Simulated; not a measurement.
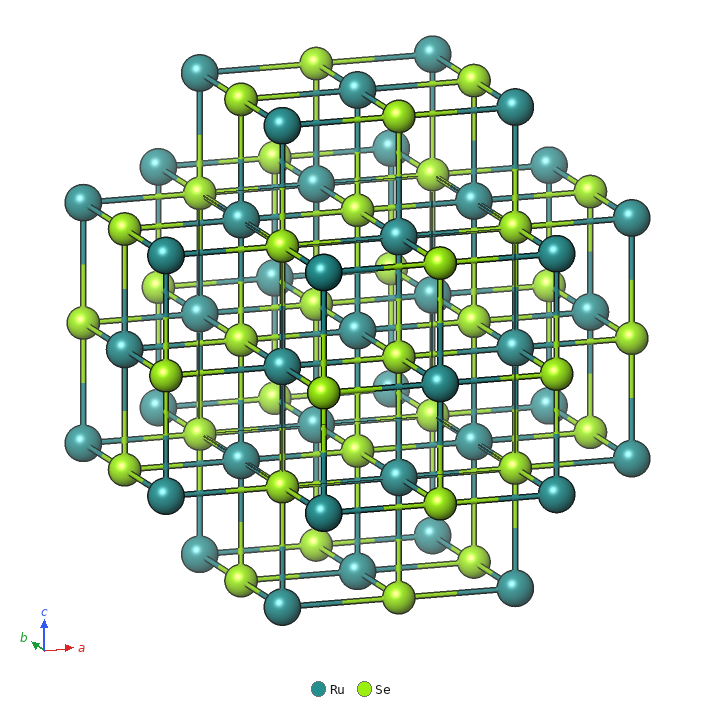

Ball-and-stick representation of a periodic structure, projected slightly off an axis. The box is the conventional unit cell; atoms on or close to its faces, edges and corners are drawn wherever they repeat. Atoms of adjacent cells appear where they bond to atoms in the box.

RuSe, rock salt (NaCl type), space group Fm-3m (No. 225), a = 5.141 Å, b = 5.141 Å, c = 5.141 Å, α = 90.00°, β = 90.00°, γ = 90.00°. The cell started as a structure type filled with these elements by a generator (whether the compound takes this form wasn't checked). Earlier steps of the study, as a rule a relaxation of our own, may have changed the cell and positions, so they can lie some per cent off the listed ones. An electronic-structure calculation with the program was run on it.

This one geometry was computed with an electronic-structure code (DFT, plane waves, PAW) at five levels of theory: PBEsol, LDA, PBE, PBE with spin-orbit coupling and r2SCAN.

Which level gives the highest pressure at this volume, and what does that say about its equilibrium volume?

Answer. Highest: PBE (0.1 GPa) and PBE with spin-orbit coupling (0.6 GPa), which points to the largest equilibrium volume. Lowest, with the smallest volume: LDA (-9.7 GPa). Levels within 0.5 GPa of each other can't be told apart.

How does the band gap change with the level of theory?

Answer. All levels give a metal.

Collect the results in a table.

Answer.
| level | cutoff (eV) | k-mesh of the run's cell | gap (eV) | pressure (GPa) |
| --- | --- | --- | --- | --- |
| PBEsol | 420 | 12×12×12 | metal | -6.5 |
| LDA | 420 | 12×12×12 | metal | -9.7 |
| PBE | 420 | 12×12×12 | metal | 0.1 |
| PBE with spin-orbit coupling | 420 | 12×12×12 | metal | 0.6 |
| r2SCAN | 500 | 12×12×12 | metal | -1.3 |

Gaps are taken on the k-mesh, the band path or extra points of each run.

Wall times with 2 atoms in the input: PBE single point, 1.1 s; LDA single point, 1.3 s; PBEsol single point, 1.4 s; r2SCAN single point, 4.3 s; PBE single point with spin-orbit coupling, 10 s. They ran on 2 threads of Arm Neoverse V2. Launch command: `dft run input.yaml --threads 2 --pin off --max-ram 2662MiB --backend cpu --events-out ev --progress --plain --runs-dir out`. Each time covers all that its run computed. The hosts were shared, and the program was a development build.
